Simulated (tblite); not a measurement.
# Geometry relaxation, with input and output: C$_{5}$H$_{14}$AlNO (part 1 of 2)

C$_{5}$H$_{14}$AlNO, SMILES C[NH+](C)[AlH2-][CH2]CC=O, computed with GFN2-xTB geometry optimisation, gas phase (tblite 0.8.0).

It belongs to a series of runs on one base structure; here: H on C replaced by CHO.

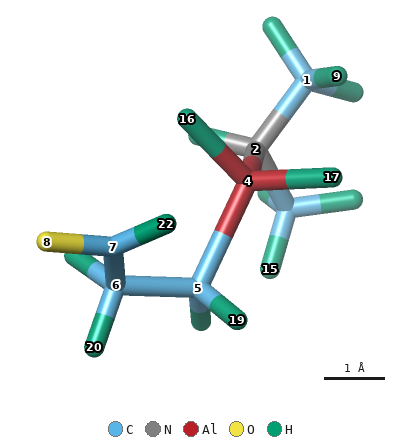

Fig. 1: The input geometry (stick view, seen at a tilt; atoms are numbered from 1 in the order of the input). Sticks mark near contacts.

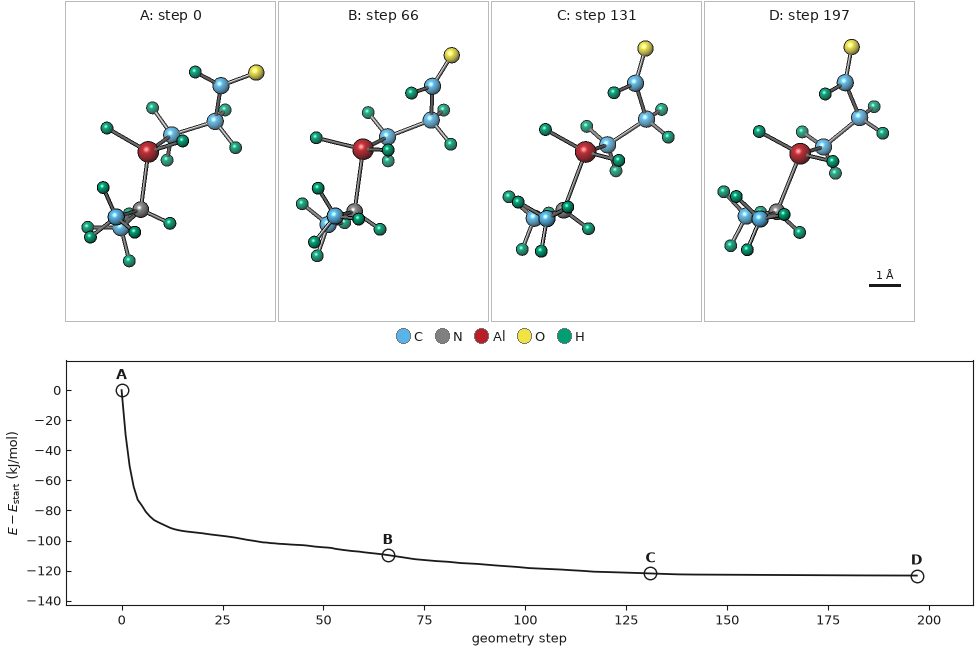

Fig. 2: Frames of the relaxation (ball-and-stick view, seen at an oblique angle) above the curves, on which the letters mark them (steps are counted from 0).

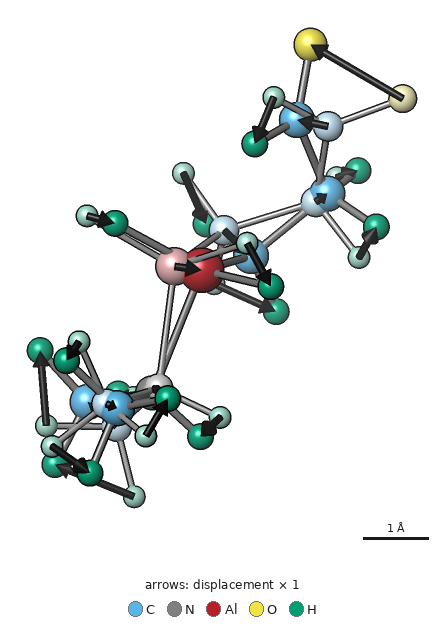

Fig. 3: Start (faint) and end (solid) with the displacements as black arrows, at true length (ball-and-stick view, seen at an oblique angle). The two geometries are laid on each other by the best rigid fit. After 197 geometry steps the energy has fallen by 123.3 kJ/mol. Largest force component: 2.5 eV/Å at the start, 0.007 eV/Å at the end. The atom that moves furthest after the best rigid fit is O8 (1.69 Å). Largest moves by element: O 1.69 Å, H 1.33 Å, C 0.59 Å, Al 0.43 Å, N 0.15 Å. Among the contacts that change: N2–Al4 1.907 → 2.044 Å, C5–C6 1.492 → 1.543 Å, C7–O8 1.239 → 1.195 Å, Al4–H16 1.620 → 1.576 Å. Among the angles that change: N2–Al4–H17 111.2° → 96.2°, C6–C7–O8 116.9° → 128.7°, Al4–C5–H18 109.3° → 121.0°. (Atoms are counted from 1 in the order of the input.)

The input and output of the run follow.

**The input**
```
{"job": {"kind": "relax", "xc": "GFN2-xTB", "basis": "xTB"}, "charge": 0, "multiplicity": 1}
C     -2.573600     0.973000     0.556600
N     -1.557200    -0.056300     0.504800
C     -2.083200    -1.191600    -0.194300
Al    -0.012700     0.717800    -0.303800
C      1.363300    -0.637800    -0.799600
C      2.571200    -0.620300     0.076400
C      3.272900     0.707700     0.057600
O      4.285300     0.816600     0.764300
H     -2.244600     1.794900    -0.093300
H     -3.495500     0.532300     0.109100
H     -2.753900     1.273400     1.603800
H     -1.291600    -0.385200     1.474100
H     -2.831200    -0.803300    -0.916800
H     -2.687500    -1.776000     0.544200
H     -1.326400    -1.826600    -0.652300
H      0.659700     1.626500     0.856400
H     -0.408800     1.624600    -1.553600
H      0.883000    -1.658400    -0.845700
H      1.682300    -0.356100    -1.846600
H      3.326600    -1.348300    -0.320900
H      2.308100    -0.934700     1.122400
H      2.903600     1.547200    -0.544500
```

The first line tells a small driver script what to run in tblite; the rest is the geometry in Å.

Command:
```bash
OMP_NUM_THREADS=1 python <driver script> task.json out
```

**What the program printed**
```
step      E/eV     max force
  0    -703.12198    3.373
  1    -703.43138    3.634
  2    -703.64694    1.419
  3    -703.78860    0.723
  4    -703.87776    0.583
  5    -703.91635    0.524
  6    -703.96035    0.457
  7    -703.99161    0.397
  8    -704.01648    0.285
  9    -704.03138    0.337
 10    -704.04455    0.349
 11    -704.05817    0.305
 12    -704.07065    0.275
 13    -704.07998    0.190
 14    -704.08668    0.196
 15    -704.09192    0.157
 16    -704.09597    0.138
 17    -704.09905    0.125
 18    -704.10166    0.148
 19    -704.10459    0.167
 20    -704.10838    0.212
 21    -704.11268    0.189
 22    -704.11655    0.173
 23    -704.11974    0.189
 24    -704.12284    0.155
 25    -704.12625    0.205
 26    -704.12979    0.201
 27    -704.13346    0.177
 28    -704.13769    0.218
 29    -704.14284    0.197
 30    -704.14834    0.186
 31    -704.15318    0.155
 32    -704.15734    0.140
 33    -704.16172    0.138
 34    -704.16659    0.185
 35    -704.17114    0.199
 36    -704.17275    0.410
 37    -704.17643    0.148
 38    -704.17803    0.119
 39    -704.18097    0.112
 40    -704.18225    0.107
 41    -704.18464    0.092
 42    -704.18631    0.076
 43    -704.18781    0.066
 44    -704.18900    0.074
 45    -704.19070    0.100
 46    -704.19336    0.142
 47    -704.19708    0.177
 48    -704.20061    0.132
 49    -704.20329    0.115
 50    -704.20534    0.136
 51    -704.20699    0.209
 52    -704.20989    0.145
 53    -704.21591    0.211
 54    -704.22015    0.175
 55    -704.22385    0.175
 56    -704.22739    0.186
 57    -704.23060    0.172
 58    -704.23292    0.128
 59    -704.23531    0.122
 60    -704.23952    0.175
 61    -704.24238    0.137
 62    -704.24539    0.138
 63    -704.24839    0.118
 64    -704.25163    0.149
 65    -704.25503    0.142
 66    -704.25894    0.179
 67    -704.26304    0.196
 68    -704.26751    0.128
 69    -704.27125    0.168
 70    -704.27565    0.184
 71    -704.28003    0.151
 72    -704.28465    0.135
 73    -704.28809    0.119
 74    -704.29061    0.151
 75    -704.29286    0.110
 76    -704.29582    0.132
 77    -704.29822    0.118
 78    -704.30029    0.096
 79    -704.30194    0.080
 80    -704.30340    0.077
 81    -704.30529    0.116
 82    -704.30796    0.168
 83    -704.31122    0.152
 84    -704.31377    0.104
 85    -704.31519    0.105
 86    -704.31653    0.091
 87    -704.31778    0.071
 88    -704.31946    0.090
 89    -704.32184    0.123
 90    -704.32472    0.126
 91    -704.32734    0.135
 92    -704.32930    0.132
 93    -704.33100    0.110
 94    -704.33285    0.124
 95    -704.33463    0.096
 96    -704.33635    0.090
 97    -704.33806    0.081
 98    -704.34072    0.097
 99    -704.34336    0.150
100    -704.34671    0.136
101    -704.34864    0.099
102    -704.34985    0.077
103    -704.35093    0.100
104    -704.35219    0.094
105    -704.35362    0.072
106    -704.35465    0.064
107    -704.35553    0.070
108    -704.35687    0.074
109    -704.35878    0.094
110    -704.36082    0.083
111    -704.36256    0.073
112    -704.36397    0.087
113    -704.36536    0.085
114    -704.36717    0.089
115    -704.36940    0.118
116    -704.37164    0.117
117    -704.37329    0.082
118    -704.37427    0.066
119    -704.37493    0.053
120    -704.37556    0.062
121    -704.37633    0.073
122    -704.37726    0.060
123    -704.37816    0.063
124    -704.37892    0.060
125    -704.37963    0.056
126    -704.38050    0.076
127    -704.38157    0.073
128    -704.38271    0.082
129    -704.38368    0.055
130    -704.38448    0.062
131    -704.38533    0.055
132    -704.38635    0.062
133    -704.38738    0.073
134    -704.38827    0.063
135    -704.38920    0.063
136    -704.39020    0.078
137    -704.39122    0.078
138    -704.39184    0.067
139    -704.39236    0.049
140    -704.39272    0.035
141    -704.39298    0.033
142    -704.39319    0.022
143    -704.39335    0.031
144    -704.39349    0.024
145    -704.39360    0.023
146    -704.39373    0.024
147    -704.39389    0.026
148    -704.39405    0.025
149    -704.39418    0.024
150    -704.39427    0.025
151    -704.39439    0.023
152    -704.39455    0.027
153    -704.39477    0.033
154    -704.39502    0.046
155    -704.39528    0.040
156    -704.39555    0.040
157    -704.39582    0.045
158    -704.39610    0.045
159    -704.39637    0.036
160    -704.39660    0.030
161    -704.39680    0.030
162    -704.39699    0.039
163    -704.39717    0.031
164    -704.39735    0.036
165    -704.39751    0.026
166    -704.39761    0.026
167    -704.39770    0.017
168    -704.39776    0.020
169    -704.39784    0.020
170    -704.39793    0.030
171    -704.39803    0.028
172    -704.39811    0.021
173    -704.39817    0.021
174    -704.39824    0.020
175    -704.39834    0.030
176    -704.39843    0.026
177    -704.39850    0.020
178    -704.39856    0.017
179    -704.39863    0.025
180    -704.39871    0.026
181    -704.39877    0.018
182    -704.39883    0.019
183    -704.39889    0.021
184    -704.39898    0.032
185    -704.39911    0.035
186    -704.39925    0.027
187    -704.39937    0.027
188    -704.39949    0.024
189    -704.39961    0.029
190    -704.39971    0.021
191    -704.39979    0.015
192    -704.39984    0.017
193    -704.39988    0.015
194    -704.39992    0.012
195    -704.39996    0.013
196    -704.39999    0.011
197    -704.40002    0.008
```

**Trajectory as extended XYZ (Å, eV, eV/Å), 10 of the 198 frames kept, from step=0 to step=197**
```
22
Properties=species:S:1:pos:R:3:forces:R:3 step=0 energy=-703.12198
C    -2.5736    0.9730    0.5566   -0.8770   0.0780   0.3890
N    -1.5572   -0.0563    0.5048    0.5250  -0.5070   1.4250
C    -2.0832   -1.1916   -0.1943   -1.6770  -1.0490   0.2730
Al   -0.0127    0.7178   -0.3038    2.1730   1.6830  -0.6580
C     1.3633   -0.6378   -0.7996   -1.5510  -0.2590  -1.0530
C     2.5712   -0.6203    0.0764    0.3770  -0.5770  -0.0840
C     3.2729    0.7077    0.0576    2.1870  -0.7040   2.4690
O     4.2853    0.8166    0.7643   -1.7020   0.4930  -1.5140
H    -2.2446    1.7949   -0.0933   -0.1020   0.1370   0.3700
H    -3.4955    0.5323    0.1091    0.2360   0.8350   0.6470
H    -2.7539    1.2734    1.6038   -0.0500   0.2540  -0.6440
H    -1.2916   -0.3852    1.4741   -0.2670   0.5560  -1.0460
H    -2.8312   -0.8033   -0.9168    0.8730  -0.6790  -0.2390
H    -2.6875   -1.7760    0.5442    0.3220  -0.1750  -0.6130
H    -1.3264   -1.8266   -0.6523   -0.0660   0.1480  -0.0610
H     0.6597    1.6265    0.8564   -0.6550  -0.2300   0.0640
H    -0.4088    1.6246   -1.5536   -0.4150  -0.2570   0.2060
H     0.8830   -1.6584   -0.8457    0.9220   0.2740  -0.2480
H     1.6823   -0.3561   -1.8466   -0.3150  -0.5390   0.6690
H     3.3266   -1.3483   -0.3209   -0.2720   0.3240   0.5070
H     2.3081   -0.9347    1.1224    0.4840   0.4450  -0.7630
H     2.9036    1.5472   -0.5445   -0.1500  -0.2520  -0.0950
22
Properties=species:S:1:pos:R:3:forces:R:3 step=22 energy=-704.11655
C    -2.5734    1.0339    0.6136    0.0090  -0.0420   0.0210
N    -1.5835   -0.0352    0.4305    0.0990  -0.0050  -0.0140
C    -2.1078   -1.2360   -0.2121   -0.0290  -0.0010   0.0030
Al    0.1165    0.8412   -0.3785   -0.0750   0.0420  -0.0280
C     1.3804   -0.6786   -0.8434    0.0250  -0.0050   0.0090
C     2.6183   -0.6863    0.0656    0.0390   0.0480  -0.0190
C     3.2665    0.6609    0.1167    0.0530   0.0160  -0.1080
O     4.2777    0.9488    0.6899    0.0130  -0.0500   0.0570
H    -2.2583    1.9008    0.0238   -0.0140  -0.0450   0.0310
H    -3.5589    0.7172    0.2740    0.0050   0.0090  -0.0120
H    -2.6450    1.3302    1.6577    0.0050   0.0360  -0.0020
H    -1.2435   -0.3131    1.3493    0.0380   0.0000  -0.0090
H    -2.6612   -0.9646   -1.1085    0.0170   0.0450  -0.0020
H    -2.7588   -1.8018    0.4611   -0.0520  -0.0150  -0.0760
H    -1.2696   -1.8612   -0.5190   -0.0500  -0.0250   0.0540
H     0.3443    1.6421    0.9556    0.0640   0.0320   0.0060
H    -0.5424    1.6446   -1.5534    0.0540  -0.0540  -0.0050
H     0.9889   -1.7060   -0.8952    0.0430  -0.0080   0.0550
H     1.7355   -0.4863   -1.8720   -0.0140   0.0100   0.0290
H     3.3792   -1.4038   -0.2716   -0.0530   0.0020   0.0700
H     2.3658   -0.9525    1.0987   -0.0160  -0.0430  -0.0810
H     2.7190    1.4251   -0.4843   -0.1620   0.0550   0.0230
22
Properties=species:S:1:pos:R:3:forces:R:3 step=44 energy=-704.18900
C    -2.4847    1.0139    0.6775    0.0060   0.0040   0.0020
N    -1.5288   -0.0723    0.4321   -0.0120  -0.0220   0.0150
C    -2.1258   -1.2007   -0.2728   -0.0140  -0.0160  -0.0240
Al    0.1338    0.8273   -0.4191    0.0110  -0.0510   0.0530
C     1.3827   -0.7291   -0.8354    0.0220   0.0200   0.0410
C     2.6244   -0.6761    0.0649    0.0220   0.0520   0.0130
C     3.1651    0.7121    0.1287    0.0500   0.0130   0.0280
O     4.2738    1.0357    0.4420    0.0190   0.0320  -0.0470
H    -2.1985    1.8816    0.0777    0.0310  -0.0260  -0.0430
H    -3.4952    0.7156    0.3983   -0.0060   0.0170   0.0200
H    -2.4794    1.3082    1.7244   -0.0040   0.0290  -0.0010
H    -1.2065   -0.4204    1.3323    0.0270   0.0030   0.0260
H    -2.4150   -0.8938   -1.2758    0.0030   0.0660  -0.0050
H    -3.0037   -1.5825    0.2567   -0.0330  -0.0330  -0.0350
H    -1.3935   -1.9996   -0.3651    0.0320   0.0010  -0.0040
H     0.3237    1.7130    0.8781   -0.0410  -0.0320  -0.0110
H    -0.5004    1.5449   -1.6527   -0.0390  -0.0070  -0.0010
H     1.0082   -1.7637   -0.8268    0.0010   0.0280  -0.0080
H     1.7258   -0.5742   -1.8741   -0.0190  -0.0230   0.0280
H     3.4290   -1.3573   -0.2387   -0.0600   0.0010  -0.0090
H     2.3628   -0.9411    1.0968   -0.0260   0.0010  -0.0290
H     2.3916    1.4778   -0.1505    0.0290  -0.0560  -0.0100
```

The GFN2-xTB geometry optimisation behind this (22 atoms in its input) took 1.5 s of wall time on one thread of Arm Neoverse V2, with a peak memory of 0.18 GiB. The host was shared with other jobs.
